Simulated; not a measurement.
# A correction line for BHLYP-D4/def2-TZVPP: atomisation energy

The atomisation energy (no zero-point term) in kJ/mol of 6 O-containing radicals: x at BHLYP-D4/def2-TZVPP, y at CCSD(T)/CBS estimate. Shapes, held fixed at every level: PBE0-D4/def2-TZVP. Flexible molecules stand in one conformer, not always the lowest. Programs: an electronic-structure code.

```
                       molecule  x (kJ/mol)  y (kJ/mol)
  C2H5OSi (SMILES C=C[SiH2][O])        3223        3296
     C2H5OSi (SMILES C=C[SiH]O)        3316        3414
       C3H5O (SMILES [CH2]OC=C)        3433        3536
CH7OSi2 (SMILES O[SiH2]C[SiH2])        3616        3698
C2H5O2Si (SMILES CC(=O)O[SiH2])        3764           ?
 C2H7OSi (SMILES [CH2]C[SiH2]O)        3906        3996
```

Task: Fit y = c + s·x to the known rows and predict y for C2H5O2Si.

Result: 
1. Means of the 5 rows: x = 3498.80, y = 3588.0.
2. Σ(Δx)² = 293359, Σ(Δx·Δy) = 294792, so the slope is 294792/293359 = 1.0049.
3. Intercept: 3588.0 − (1.0049) × 3498.80 = 72.1. The largest residual of the fit is 15.
4. C2H5O2Si: 72.1 + 1.0049 × 3764 = 3855 kJ/mol.

CCSD(T)/CBS estimate gives 3904 kJ/mol, so the prediction is off by -49 kJ/mol, more than the largest residual. Uncorrected, BHLYP-D4/def2-TZVPP misses C2H5O2Si by -140 kJ/mol, and the other rows by 89 on average. The line removes about 65 % of this miss. Left out in turn, the other rows are missed by 15 kJ/mol on average, so the withheld one doesn't follow the line. Spin contamination: C2H5OSi (SMILES C=C[SiH]O) (⟨S²⟩ up to 0.87), C3H5O (⟨S²⟩ up to 0.78). Open shells run unrestricted. The CBS estimate extrapolates MP2 from def2-TZVPP and def2-QZVPP and adds CCSD(T) − MP2 in the triple-zeta set, cores frozen.

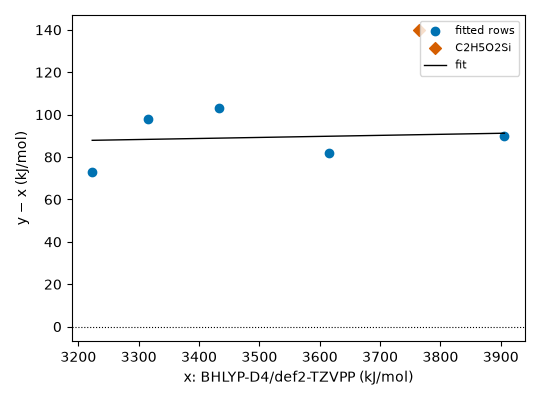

The correction y − x against x, with the fitted line and the withheld molecule.

Wall times with 9 to 11 atoms in the input: BHLYP-D4/def2-TZVPP single point (6 runs), 2.4 to 10 s each; MP2/def2-QZVPP single point (6 runs), 21 to 63 s each; CCSD(T)/def2-TZVPP single point (6 runs), 88 s to 21 min each. They ran on 4 threads of Arm Neoverse V1 or Arm Neoverse V2 (where recorded). Launch command of the longest: `dft run in.yaml --threads 4 --pin off --events-out ev --progress --plain --max-ram 10444MiB`. This isn't a like-for-like benchmark. Some hosts were shared, and the program was a development build.
